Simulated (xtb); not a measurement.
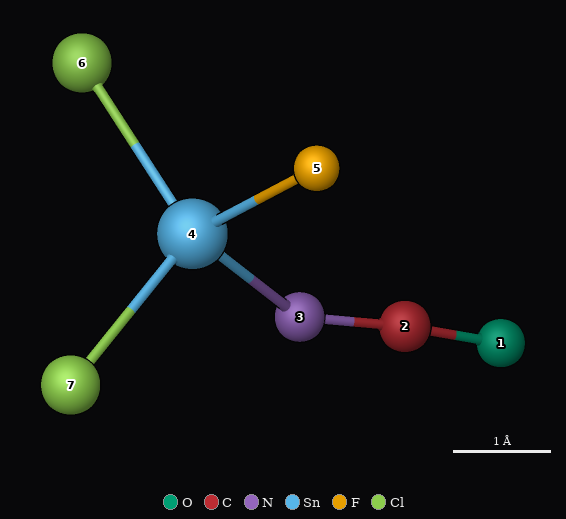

**Figure 1.** The input geometry (ball-and-stick view, seen at a tilt; atoms are numbered from 1 in the order of the input). Sticks mark near contacts. Bond lengths as drawn: Cl–Sn 2.26 to 2.27 Å, C–N 1.20 Å, C–O 1.15 Å, F–Sn 1.97 Å and N–Sn 2.01 Å.

# Energy and gradient calculation of CCl$_{2}$FNOSn

The run: energy and gradient calculation of CCl$_{2}$FNOSn, multiplicity 3. Method and program: GFN0-xTB (xtb 6.7.1).

The geometry is that of the parent species in another charge or spin state. The geometry comes from this level: GFN2-xTB.

### Input (start.xyz)
```
7

O     -2.40375     0.10510    -2.05707
C     -1.67276    -0.02746    -1.17996
N     -1.01520    -0.21871    -0.19804
Sn     0.79539    -0.01267     0.64969
F      2.03023     0.33333    -0.84715
Cl     0.86510     1.79016     2.02340
Cl     1.40100    -1.96975     1.60912
```

### File .CHRG
```
0
```

### File .UHF
```
2
```

Run as:
```bash
xtb start.xyz --json --gfn 0 --grad -P 1 | tee xtb.out
```

### The program's output
```
* xtb version 6.7.1
   ID    Z sym.   atoms
    1    8 O      1
    2    6 C      2
    3    7 N      3
    4   50 Sn     4
    5    9 F      5
    6   17 Cl     6, 7

           -------------------------------------------------
          |                Calculation Setup                |
           -------------------------------------------------

          program call               : xtb start.xyz --json --gfn 0 --grad -P 1
          coordinate file            : start.xyz
          omp threads                :                     1

           -------------------------------------------------
          |                 G F N 0 - x T B                 |
           -------------------------------------------------

      * Hamiltonian:
        H0-scaling (s, p, d)           2.000000    2.486800    2.270000
        zeta-weighting                 1.000000
      * Dispersion:
        s8                             2.850000
        a1                             0.800000
        a2                             4.600000
        s9                             0.000000
      * Repulsion:
        kExp                           1.500000
        rExp                           1.000000
      * Coulomb:
        alpha                          0.000000
        third order                    atomic
        anisotropic                    false
      * Polar bond correction:
        rad-shift                      0.053700
        strength                      -0.012900
        en-exp                         3.484700
        en-scale                       0.509700

          ...................................................
          :                      SETUP                      :
          :.................................................:
          :  # basis functions                  46          :
          :  # atomic orbitals                  43          :
          :  # shells                           17          :
          :  # electrons                        40          :
          :  electronic temp.          300.0000000     K    :
          :  accuracy                    1.0000000          :
          :  -> integral cutoff          0.2500000E+02      :
          :  -> integral neglect         0.1000000E-07      :
          ...................................................
  Checking positiv definite overlap ...  done.

         #    Occupation            Energy/Eh            Energy/eV
      -------------------------------------------------------------
         1        2.0000           -0.9767990             -26.5801
       ...           ...                  ...                  ...
        15        2.0000           -0.4516704             -12.2906
        16        2.0000           -0.4499420             -12.2435
        17        1.9999           -0.4430376             -12.0557
        18        1.9998           -0.4421311             -12.0310
        19        1.8072           -0.4352177             -11.8429
        20        1.1930           -0.4324982             -11.7689
        21        1.0000           -0.2750500              -7.4845 (HOMO)
        22                         -0.1894671              -5.1557 (LUMO)
        23                         -0.1866054              -5.0778
        24                         -0.1329714              -3.6183
        25                         -0.1130089              -3.0751
        26                         -0.1101013              -2.9960
       ...                                ...                  ...
        43                          1.0324953              28.0956
      -------------------------------------------------------------
                  HL-Gap            0.0855828 Eh            2.3288 eV
             Fermi-level            0.0000000 Eh            0.0000 eV

 EHT (total)                   0 d,  0 h,  0 min,  0.002 sec
 EHT setup                      ...        0 min,  0.000 sec (  2.741%)
 Coordination number            ...        0 min,  0.000 sec (  0.905%)
 EEQ model density              ...        0 min,  0.000 sec (  0.903%)
 D4 Dispersion                  ...        0 min,  0.000 sec (  3.934%)
 Integral evaluation            ...        0 min,  0.001 sec ( 29.631%)
 Cholesky factorization         ...        0 min,  0.000 sec (  1.513%)
 Zeroth order Hamiltonian       ...        0 min,  0.000 sec ( 12.803%)
 Gradient calculation           ...        0 min,  0.001 sec ( 43.491%)

         :::::::::::::::::::::::::::::::::::::::::::::::::::::
         ::                     SUMMARY                     ::
         :::::::::::::::::::::::::::::::::::::::::::::::::::::
         :: total energy             -23.038745672483 Eh    ::
         :: gradient norm              0.149185981095 Eh/a0 ::
         :: HOMO-LUMO gap              2.328827060323 eV    ::
         ::.................................................::
         :: H0 energy                -22.999466930764 Eh    ::
         :: repulsion energy           0.136706189820 Eh    ::
         :: electrostat energy        -0.150307410415 Eh    ::
         :: -> Gsolv                   0.000000000000 Eh    ::
         ::    -> Gsasa                0.000000000000 Eh    ::
         ::    -> Gshift               0.000000000000 Eh    ::
         :: dispersion energy         -0.002757775736 Eh    ::
         :: short-range corr.         -0.022919745388 Eh    ::
         :: add. restraining           0.000000000000 Eh    ::
         :: total charge              -0.000000000000 e     ::
         :::::::::::::::::::::::::::::::::::::::::::::::::::::

           -------------------------------------------------
          |                Property Printout                |
           -------------------------------------------------

    * Orbital Energies and Occupations

         #    Occupation            Energy/Eh            Energy/eV
      -------------------------------------------------------------
         1        2.0000           -0.9767990             -26.5801
       ...           ...                  ...                  ...
         9        2.0000           -0.5284336             -14.3794
        10        2.0000           -0.4994884             -13.5918
        11        2.0000           -0.4907829             -13.3549
        12        2.0000           -0.4715194             -12.8307
        13        2.0000           -0.4607166             -12.5367
        14        2.0000           -0.4569918             -12.4354
        15        2.0000           -0.4516704             -12.2906
        16        2.0000           -0.4499420             -12.2435
        17        1.9999           -0.4430376             -12.0557
        18        1.9998           -0.4421311             -12.0310
        19        1.8072           -0.4352177             -11.8429
        20        1.1930           -0.4324982             -11.7689
        21        1.0000           -0.2750500              -7.4845 (HOMO)
        22                         -0.1894671              -5.1557 (LUMO)
        23                         -0.1866054              -5.0778
        24                         -0.1329714              -3.6183
        25                         -0.1130089              -3.0751
        26                         -0.1101013              -2.9960
        27                         -0.0680359              -1.8514
        28                         -0.0670662              -1.8250
        29                         -0.0654738              -1.7816
        30                         -0.0650741              -1.7708
        31                         -0.0646413              -1.7590
        32                         -0.0640113              -1.7418
       ...                                ...                  ...
        43                          1.0324953              28.0956
      -------------------------------------------------------------
                  HL-Gap            0.0855828 Eh            2.3288 eV
             Fermi-level            0.0000000 Eh            0.0000 eV

     #   Z          covCN         q      C6AA      α(0)
     1   8 O        0.856    -0.461    22.873     6.417
     2   6 C        1.820     0.870    16.171     6.490
     3   7 N        1.736    -0.822    46.302    10.105
     4  50 Sn       3.207     0.962   320.560    34.286
     5   9 F        0.706    -0.220    11.507     3.909
     6  17 Cl       0.811    -0.167   102.298    15.460
     7  17 Cl       0.811    -0.162   102.138    15.448

 Mol. C6AA /au·bohr⁶  :       3209.284173
 Mol. C8AA /au·bohr⁸  :     173940.002142
 Mol. α(0) /au        :         92.114317

Wiberg/Mayer (AO) data.
largest (>0.10) Wiberg bond orders for each atom

 ---------------------------------------------------------------------------
     #   Z sym  total        # sym  WBO       # sym  WBO       # sym  WBO
 ---------------------------------------------------------------------------
     1   8 O    2.291 --     2 C    1.991     3 N    0.271
     2   6 C    3.891 --     1 O    1.991     3 N    1.826
     3   7 N    2.941 --     2 C    1.826     4 Sn   0.649     1 O    0.271
     4  50 Sn   3.192 --     7 Cl   0.919     6 Cl   0.907     5 F    0.678
                             3 N    0.649
     5   9 F    0.886 --     4 Sn   0.678
     6  17 Cl   1.248 --     4 Sn   0.907     7 Cl   0.157
     7  17 Cl   1.259 --     4 Sn   0.919     6 Cl   0.157
 ---------------------------------------------------------------------------

Topologies differ in total number of bonds
Writing topology from bond orders to xtbtopo.mol

 dipole moment from electron density (au)
     X       Y       Z
  -4.3523  -0.0014  -2.7079  total (Debye):   13.029

           -------------------------------------------------
          | TOTAL ENERGY              -23.038745672483 Eh   |
          | GRADIENT NORM               0.149185981095 Eh/α |
          | HOMO-LUMO GAP               2.328827060323 eV   |
           -------------------------------------------------

------------------------------------------------------------------------
------------------------------------------------------------------------
 total:
 *  cpu-time:     0 d,  0 h,  0 min,  0.008 sec
 * ratio c/w:     1.000 speedup
 SCF:
 *  cpu-time:     0 d,  0 h,  0 min,  0.002 sec
 * ratio c/w:     0.999 speedup
```

### Standard error
```
normal termination of xtb
```

### Summary

```tsv
quantity	value
outcome	converged
electrons treated	40
total energy	−23.038746 hartree
dispersion energy	−0.002758 hartree
basis functions	46
largest force	4.108 eV/Å
dipole moment	13.03 D
hardware	1 thread of Intel Xeon (Granite Rapids), 128 GiB of memory available, shared host
peak memory	0.068 GiB
```
